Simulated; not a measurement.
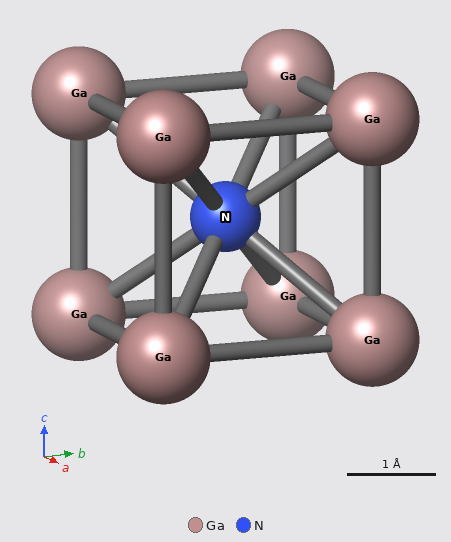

Fig. 1: The input geometry (ball-and-stick view of the cell of the calculation, seen slightly off an axis). An atom can appear more than once, as a periodic image. Near neighbours in the periodic cell (some may lie outside the picture): Ga has 6 Ga at 2.57 Å and 8 N at 2.23 Å; N has 8 Ga at 2.23 Å.

**Single-point calculation of GaN**

- system: GaN (2 atoms in the cell)
- method: DFT PBE, scalar-relativistic, plane waves, PAW, no spin polarisation

Input
```yaml
crystal:
  lattice:
    - [2.5703633984, 0.0, 0.0]
    - [0.0, 2.5703633984, 0.0]
    - [0.0, 0.0, 2.5703633984]
  atoms:
    - { symbol: Ga, position: [0.0, 0.0, 0.0] }
    - { symbol: "N", position: [0.5, 0.5, 0.5] }
basis:
  ecutwfc: 420
kpoints:
  mp_grid: { grid: [6, 6, 6] }
hamiltonian:
  xc: pbe
scf:
  occupations: { method: gaussian, width: 0.05 }
output:
  forces: true
  stress: true
  eigenvalues: true
```

Launched with:
```bash
dft run input.yaml --threads 1 --pin off --max-ram 1228MiB --backend cpu --events-out ev --progress --plain --runs-dir out
```

Output
```
Engine: dft, x86_64-unknown-linux-gnu
Pseudopotentials: kind: paw
Pseudopotential: Ga, paw, valence charge 13, recommended cutoff 420 eV (normal), Ga.paw
Pseudopotential: N, paw, valence charge 5, recommended cutoff 420 eV (normal), N.paw
Functional definition: PBE
  parameter kappa = 0.804
  parameter beta = 0.06672455060314922
  exchange = pbe_x(kappa = kappa, mu = beta*pi^2/3)
  correlation = pbe_c(beta = beta)
Crystal: 2 atoms, lattice volume = 16.982 Å³
Basis set: ecut = 420 eV, 341 PW (Γ), exchange–correlation on 36×36×36 points (8 copies of the dense FFT grid, shifted against one another)
Bands: 13, of which v1, the nominal top of the filled ones, is band 9 counted from 1 (8 counted from 0)
Symmetry: 48 space group operations
Space group: Pm-3m (ITA 221), of the structure as read, at distance tolerance 2.6e-5 Å
k-points: 20 of 216
Non-local potential: Ga, projectors of the file, l = 0: 2, l = 1: 2, l = 2: 3, l = 3: 1
Non-local potential: N, projectors of the file, l = 0: 2, l = 1: 2, l = 2: 1
PAW form: soft (Blöchl's): semilocal exchange-correlation on the pseudo side does not see the compensation charge
PAW one-centre angular grid: Ga, 590 points (default); XC on 64 Gauss nodes
PAW one-centre angular grid: N, 110 points (default); XC on 64 Gauss nodes
Initial density: superposition of atomic densities (neutral atoms: chi_scale 0, normalization atom), corrected by the library's trained network
Initial wavefunctions: pseudopotential atomic-orbital guess
Functional: x = pbe(κ = 0.804, μ = 0.2195149727645171), c = pbe(β = 0.06672455060314922)
SCF iter   1: F=—  HF=-4164.229194 eV  |F-HF|=—  |Δ(HF+E_count)|=         —  Δρ=4.39e-3  dr2=2.76e-3  ethr=1.77e-3  ⟨swp⟩=4.8  Hψ=1377  notcnv=0
preconditioner: auto → none  [metal: Δε(μ)=0.016 eV  Ē_g=19.681 eV  σ=0.050 eV  W_gap=0.18  n_scr=6 (ndim 8)  ℏωp=38.2 eV  f_vac=0.000  D(μ)=2.47/eV (n_scr^D=32)  sad-step TF]
SCF iter   2: F=—  HF=-4164.228887 eV  |F-HF|=—  |Δ(HF+E_count)|=   3.07e-4  Δρ=3.05e-3  dr2=1.50e-3  ethr=1.53e-5  ⟨swp⟩=1.6  Hψ=448  notcnv=0
SCF iter   3: F=—  HF=-4164.228577 eV  |F-HF|=—  |Δ(HF+E_count)|=   3.10e-4  Δρ=6.66e-4  dr2=3.72e-5  ethr=8.33e-6  ⟨swp⟩=2.6  Hψ=416  notcnv=0
SCF iter   4: F=—  HF=-4164.228550 eV  |F-HF|=—  |Δ(HF+E_count)|=   2.63e-5  Δρ=1.75e-4  dr2=2.73e-6  ethr=2.07e-7  ⟨swp⟩=2.0  Hψ=437  notcnv=0
SCF iter   5: F=—  HF=-4164.228548 eV  |F-HF|=—  |Δ(HF+E_count)|=   2.55e-6  Δρ=4.88e-5  dr2=1.65e-7  ethr=1.52e-8  ⟨swp⟩=2.2  Hψ=423  notcnv=0
SCF iter   6: F=-4164.228548 eV  HF=-4164.228548 eV  |F-HF|=3.22e-9  |Δ(HF+E_count)|=   8.44e-8  Δρ=8.88e-6  dr2=4.16e-9  ethr=5.56e-10  ⟨swp⟩=5.0  Hψ=1219  notcnv=0
SCF 1 converged in 6 iterations: F = -4164.228548 eV  dr2 = 4.16e-9
  greatest PAW one-centre occupation: 0.996 electrons in one spin orbital (limit 2), on the Ga atom at site 0 (counted from 0), in its partial waves of l = 2
SCF converged after 6 iterations
Free energy (F): -4164.228548 eV
Harris-Foulkes:  -4164.228548 eV  (|F-HF|=3.22e-9)
Internal energy: -4164.225460 eV  (E = F + TS)
E sigma→0 (E₀):  -4164.227004 eV
Entropy (-TS):   -0.003088 eV (-1.544 meV/atom)
Fermi energy:    16.372135 eV
--- Per-component energies (eV) ---
  E_band       = 80.812884
  E_kinetic    = 251.099697
  E_local      = -1541.721304  (includes V_loc(G=0)·N_el)
  E_nonlocal   = 476.717241
  E_hartree    = 735.022841
  E_xc         = -130.395186
  E_vxc        = -136.367742  (∫ρ·V_xc dr)
  E_paw        = -2121.109518  (= ΣΔE_a)
  E_vpaw       = -438.961705  (= ΣTr[D̂ρ^β])
  E_aug_tail   = -0.000039  (compensation charges beyond the density's cutoff)
  E_ewald      = -1833.839192
  E_smearing   = -0.003088  (= −TS)
  E_closure    = 0.000000  (closes the sum)
  Σ components = -4164.228548   (vs F -4164.228548, Δ=0.00e0)
--- Forces (eV/Å), atoms counted from 1 ---
  atom   1  Ga    -0.00000000     0.00000000     0.00000000
  atom   2  N      0.00000000     0.00000000     0.00000000
  max |Σ_I F_I| component: 9.86e-31 eV/Å
--- Stress (GPa, compression-positive) ---
       44.897278      -0.000000       0.000000
        0.000000      44.897278       0.000000
        0.000000       0.000000      44.897278
  P = ⅓ Tr σ = 44.8973 GPa (448.973 kbar)
--- Band table (eV; the first three rows and the last of 20) ---
  k-point 0: bands = ["-2.9599", "0.3038", "0.3038", "1.1027", "1.1027", "1.1027", "14.4989", "14.4989", "14.4989", "15.9650", "26.4721", "26.4721", "32.3431"]
  k-point 1: bands = ["-2.4490", "0.3237", "0.4153", "1.0262", "1.0262", "1.1087", "11.3196", "14.8910", "14.8910", "17.8645", "26.4537", "26.9732", "31.3948"]
  k-point 2: bands = ["-1.0704", "0.3639", "0.6183", "0.8783", "0.8783", "1.1207", "7.5202", "15.7756", "15.7756", "19.5755", "24.5626", "28.4933", "29.3309"]
  k-point 19: bands = ["0.3160", "0.3160", "0.3160", "1.3156", "1.3156", "4.2698", "12.5716", "12.5716", "12.5716", "17.4121", "17.4121", "17.4121", "21.1183"]
```

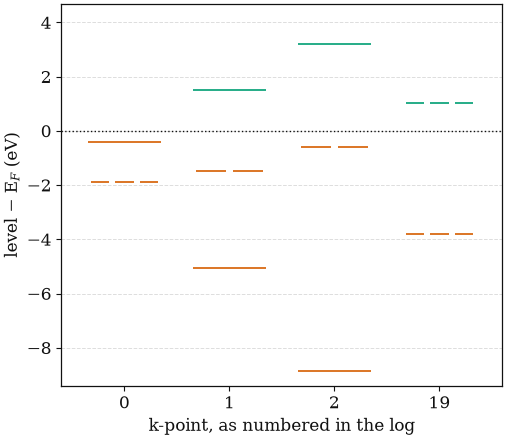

Fig. 2: Kohn–Sham levels near the Fermi level (dotted) at the few k-points that the log prints; levels within 0.02 eV of each other stand side by side. The system is metallic on the full mesh.

Key numbers

- outcome: converged
- space group (tolerance 0.01 Å): Pm-3m (221)
- electrons treated: 18
- free energy: −4164.2285 eV
- Fermi energy: 16.372 eV
- gap on the k-point mesh: none (metallic)
- pressure: 44.90 GPa
- largest force (length of the vector): under 0.001 eV/Å
- hardware: 1 thread of Intel Xeon @ 2.90GHz (Ice Lake), 192 GiB of memory available, shared host
- wall time: 0.69 s
- peak memory: 0.27 GiB

The cell is under a pressure of 45 GPa at this level, so it is not at its equilibrium volume.
